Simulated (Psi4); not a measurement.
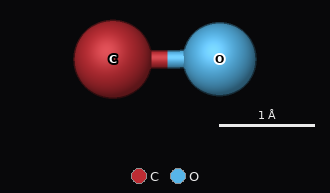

*The structure as given in the input (ball-and-stick view, seen on its broad side).*

Bond lengths as drawn: C–O 1.12 Å.

**Run report: CO, energy and gradient calculation**

CO, SMILES [C-]#[O+], computed with PBE/def2-TZVPP, RKS (Psi4 1.11).

The geometry comes from this level: PBE0-D4/def2-TZVP.

### The input (job.inp)
```
memory 1600 MB

molecule {
  0 1
  C      0.479900    -0.155100     0.247200
  O     -0.479900     0.155100    -0.247200
  units angstrom
  symmetry c1
}

set {
  basis def2-TZVPP
  reference rks
  scf_type df
  guess gwh
}

gradient("pbe")
```

Launch command:
```bash
psi4 -n 1 job.inp job.out
```

### Output
```
Psi4 1.11 release

gradient() will perform analytic gradient computation.

   => Loading Basis Set <=

    Name: DEF2-TZVPP
    Role: ORBITAL
    Keyword: BASIS

         ---------------------------------------------------------
                                   SCF
                              RKS Reference
                        1 Threads,   1525 MiB Core
         ---------------------------------------------------------

  ==> Geometry <==

    Molecular point group: c1
    Full point group: C_inf_v

    Geometry (in Angstrom), charge = 0, multiplicity = 1:

       Center              X                  Y                   Z               Mass
    ------------   -----------------  -----------------  -----------------  -----------------
         C           -0.000000000000    -0.000000000000     0.641815696848    12.000000000000
         O            0.000000000000     0.000000000000    -0.481514815512    15.994914619570

  Running in c1 symmetry.

  Rotational constants: A = ************  B =      1.94849  C =      1.94849 [cm^-1]
  Rotational constants: A = ************  B =  58414.15024  C =  58414.15024 [MHz]
  Nuclear repulsion =   22.611783293223233

  Charge       = 0
  Multiplicity = 1
  Electrons    = 14
  Nalpha       = 7
  Nbeta        = 7

  ==> Algorithm <==

  SCF Algorithm Type is DF.
  DIIS enabled.
  MOM disabled.
  Fractional occupation disabled.
  Guess Type is GWH.
  Energy threshold   = 1.00e-08
  Density threshold  = 1.00e-08
  Integral threshold = 1.00e-12

  ==> Primary Basis <==

  Basis Set: DEF2-TZVPP
    Blend: DEF2-TZVPP
    Number of shells: 22
    Number of basis functions: 62
    Number of Cartesian functions: 72
    Spherical Harmonics?: true
    Max angular momentum: 3

  ==> DFT Potential <==

   => LibXC <=

    Version 7.1.2

   => Composite Functional: PBE <=

    PBE GGA Exchange-Correlation Functional

    Deriv               =              1
    GGA                 =           TRUE
    Meta                =          FALSE

    Exchange Hybrid     =          FALSE
    MP2 Hybrid          =          FALSE

   => Exchange Functionals <=

    1.0000     XC_GGA_X_PBE

   => Correlation Functionals <=

    1.0000     XC_GGA_C_PBE

   => LibXC Density Thresholds  <==

    XC_GGA_C_PBE:  1.00E-12
    XC_GGA_X_PBE:  1.00E-15

   => Molecular Quadrature <=

    Radial Scheme          =       TREUTLER
    Pruning Scheme         =           NONE
    Nuclear Scheme         =       TREUTLER

    Blocking Scheme        =         OCTREE
    BS radius alpha        =              1
    Pruning alpha          =              1
    Radial Points          =             75
    Spherical Points       =            302
    Total Points           =          43755
    Total Blocks           =            400
    Max Points             =            255
    Max Functions          =             62
    Weights Tolerance      =       1.00E-15

   => Loading Basis Set <=

    Name: (DEF2-TZVPP AUX)
    Role: JKFIT
    Keyword: DF_BASIS_SCF

  ==> Integral Setup <==

  DFHelper Memory: AOs need 0.005 GiB; user supplied 1.045 GiB.
  SCF_SUBTYPE=INCORE selected. In-core MEM_DF algorithm will be used.
  Using in-core AOs.

  ==> MemDFJK: Density-Fitted J/K Matrices <==

    J tasked:                   Yes
    K tasked:                    No
    wK tasked:                   No
    Memory [MiB]:              1069
    Algorithm:                 Core
    Schwarz Cutoff:           1E-12
    Mask sparsity (%):       0.0520
    Fitting Condition:        1E-10

   => Auxiliary Basis Set <=

  Basis Set: (DEF2-TZVPP AUX)
    Blend: DEF2-UNIVERSAL-JKFIT
    Number of shells: 50
    Number of basis functions: 152
    Number of Cartesian functions: 182
    Spherical Harmonics?: true
    Max angular momentum: 4

  Cached 100.0% of DFT collocation blocks in 0.073 [GiB].

  Minimum eigenvalue in the overlap matrix is 1.1769059533E-03.
  Reciprocal condition number of the overlap matrix is 2.4931972525E-04.
    Using symmetric orthogonalization.

  ==> Pre-Iterations <==

  SCF Guess: Generalized Wolfsberg-Helmholtz applied to core Hamiltonian.

   -------------------------------------------------------
    Irrep   Nso     Nmo     Nalpha   Nbeta   Ndocc  Nsocc
   -------------------------------------------------------
     A         62      62       7       7       7       0
   -------------------------------------------------------
    Total      62      62       7       7       7       0
   -------------------------------------------------------

  ==> Iterations <==

                           Total Energy        Delta E     RMS |[F,P]|

   @DF-RKS iter   1:  -103.11130816630433   -1.03111e+02   2.70912e-01 ADIIS
   @DF-RKS iter   2:  -102.58650077297277    5.24807e-01   5.37533e-02 ADIIS/DIIS
   @DF-RKS iter   3:  -106.51609958577637   -3.92960e+00   5.71362e-02 ADIIS/DIIS
   @DF-RKS iter   4:  -112.98429157440923   -6.46819e+00   1.23654e-02 ADIIS/DIIS
   @DF-RKS iter   5:  -113.18453566600368   -2.00244e-01   5.35959e-03 ADIIS/DIIS
   @DF-RKS iter   6:  -113.23090357066044   -4.63679e-02   1.32485e-03 ADIIS/DIIS
   @DF-RKS iter   7:  -113.23381478997560   -2.91122e-03   2.90010e-04 ADIIS/DIIS
   @DF-RKS iter   8:  -113.23393123623256   -1.16446e-04   1.46583e-04 ADIIS/DIIS
   @DF-RKS iter   9:  -113.23395409071175   -2.28545e-05   6.84254e-05 DIIS
   @DF-RKS iter  10:  -113.23396143861760   -7.34791e-06   4.02927e-06 DIIS
   @DF-RKS iter  11:  -113.23396145952988   -2.09123e-08   5.86150e-08 DIIS
   @DF-RKS iter  12:  -113.23396145953507   -5.18696e-12   1.58928e-08 DIIS
   @DF-RKS iter  13:  -113.23396145953566   -5.96856e-13   9.00018e-10 DIIS
  Energy and wave function converged.

  ==> Post-Iterations <==

   Electrons on quadrature grid:
      Ntotal   =   13.9999997915 ; deviation = -2.085e-07

    Orbital Energies [Eh]
    ---------------------

    Doubly Occupied:

       1A    -18.855337     2A     -9.993452     3A     -1.078592
       4A     -0.517699     5A     -0.436320     6A     -0.436320
       7A     -0.330397

    Virtual:

       8A     -0.069287     9A     -0.069287    10A      0.096474
      11A      0.166748    12A      0.191440    13A      0.191440
      14A      0.336102    15A      0.442876    16A      0.442876
      17A      0.529027    18A      0.595194    19A      0.595194
      20A      0.662953    21A      0.807416    22A      0.807416
      23A      1.121463    24A      1.226220    25A      1.304706
      26A      1.304706    27A      1.343715    28A      1.432646
      29A      1.432646    30A      1.815790    31A      1.815790
      32A      2.095226    33A      2.479362    34A      2.479362
      35A      2.558624    36A      2.558624    37A      2.728603
      38A      2.728603    39A      2.749737    40A      2.852635
      41A      2.852636    42A      2.902483    43A      2.902483
      44A      2.993443    45A      3.546546    46A      3.546546
      47A      3.732204    48A      4.080803    49A      4.954720
      50A      4.954720    51A      5.360082    52A      5.360084
      53A      6.056982    54A      6.056982    55A      6.090708
      56A      6.090723    57A      6.349509    58A      6.531409
      59A      6.531409    60A      6.903991    61A     21.567813
      62A     43.077068

    Final Occupation by Irrep:
              A
    DOCC [     7 ]
    NA   [     7 ]
    NB   [     7 ]

  @DF-RKS Final Energy:  -113.23396145953566

   => Energetics <=

    Nuclear Repulsion Energy =             22.6117832932232332
    One-Electron Energy =                -198.5439847730087308
    Two-Electron Energy =                  76.4701742049648630
    DFT Exchange-Correlation Energy =     -13.7719341847150254
    Empirical Dispersion Energy =           0.0000000000000000
    VV10 Nonlocal Energy =                  0.0000000000000000
    Total Energy =                       -113.2339614595356636

Computation Completed

Properties will be evaluated at   0.000000,   0.000000,   0.000000 [a0]

Properties computed using the SCF density matrix

 Multipole Moments:

 ------------------------------------------------------------------------------------
     Multipole            Electronic (a.u.)      Nuclear  (a.u.)        Total (a.u.)
 ------------------------------------------------------------------------------------

 L = 1.  Multiply by 2.5417464519 to convert [e a0] to [Debye]
 Dipole X            :         -0.0000000            0.0000000           -0.0000000
 Dipole Y            :          0.0000000            0.0000000            0.0000000
 Dipole Z            :         -0.0965905           -0.0023137           -0.0989041
 Magnitude           :                                                    0.0989041

 ------------------------------------------------------------------------------------

	total time  =          2 seconds =       0.03 minutes

         ------------------------------------------------------------
                                   SCF GRAD
         ------------------------------------------------------------

  ==> Geometry <==

    Molecular point group: c1
    Full point group: C_inf_v

    Geometry (in Angstrom), charge = 0, multiplicity = 1:

       Center              X                  Y                   Z               Mass
    ------------   -----------------  -----------------  -----------------  -----------------
         C           -0.000000000000    -0.000000000000     0.641815696848    12.000000000000
         O            0.000000000000     0.000000000000    -0.481514815512    15.994914619570

  Nuclear repulsion =   22.611783293223233

  ==> Basis Set <==

  Basis Set: DEF2-TZVPP
    Blend: DEF2-TZVPP
    Number of shells: 22
    Number of basis functions: 62
    Number of Cartesian functions: 72
    Spherical Harmonics?: true
    Max angular momentum: 3

  ==> DFJKGrad: Density-Fitted SCF Gradients <==

    Gradient:                    1
    J tasked:                  Yes
    K tasked:                   No
    wK tasked:                  No
    Integrals threads:           1
    Memory [MiB]:             1144
    Schwarz Cutoff:          1E-12
    Fitting Condition:       1E-10

   => Auxiliary Basis Set <=

  Basis Set: (DEF2-TZVPP AUX)
    Blend: DEF2-UNIVERSAL-JKFIT
    Number of shells: 50
    Number of basis functions: 152
    Number of Cartesian functions: 182
    Spherical Harmonics?: true
    Max angular momentum: 4

  ==> DFT Potential <==

   => LibXC <=

    Version 7.1.2

   => Composite Functional: PBE <=

    PBE GGA Exchange-Correlation Functional

    Deriv               =              1
    GGA                 =           TRUE
    Meta                =          FALSE

    Exchange Hybrid     =          FALSE
    MP2 Hybrid          =          FALSE

   => Exchange Functionals <=

    1.0000     XC_GGA_X_PBE

   => Correlation Functionals <=

    1.0000     XC_GGA_C_PBE

   => LibXC Density Thresholds  <==

    XC_GGA_C_PBE:  1.00E-12
    XC_GGA_X_PBE:  1.00E-15

   => Molecular Quadrature <=

    Radial Scheme          =       TREUTLER
    Pruning Scheme         =           NONE
    Nuclear Scheme         =       TREUTLER

    Blocking Scheme        =         OCTREE
    BS radius alpha        =              1
    Pruning alpha          =              1
    Radial Points          =             75
    Spherical Points       =            302
    Total Points           =          43755
    Total Blocks           =            400
    Max Points             =            255
    Max Functions          =             62
    Weights Tolerance      =       1.00E-15

  -Total Gradient:
     Atom            X                  Y                   Z
    ------   -----------------  -----------------  -----------------
       1        0.000000000000     0.000000000000    -0.030646009408
       2       -0.000000000000    -0.000000000000     0.030654797533

	total time  =          0 seconds =       0.00 minutes

    Psi4 run time: 0:00:02.49
```

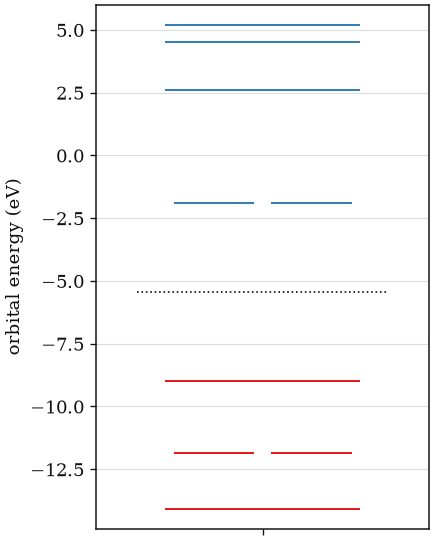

*Orbital energies near the frontier; the dotted line parts filled from empty levels, and levels within 0.02 eV of each other stand side by side.*

Highest filled −8.99 eV, lowest empty −1.89 eV, 7.10 eV apart.

### Results in brief

- outcome: converged
- total energy: −113.233961 hartree
- basis functions: 62
- largest force: 1.576 eV/Å
- HOMO: −8.99 eV
- LUMO: −1.89 eV
- dipole moment: 0.25 D
- hardware: 1 thread of Intel Xeon (Sapphire Rapids), 16 GiB of memory available, shared host
- wall time: 3.9 s
- peak memory: 0.28 GiB
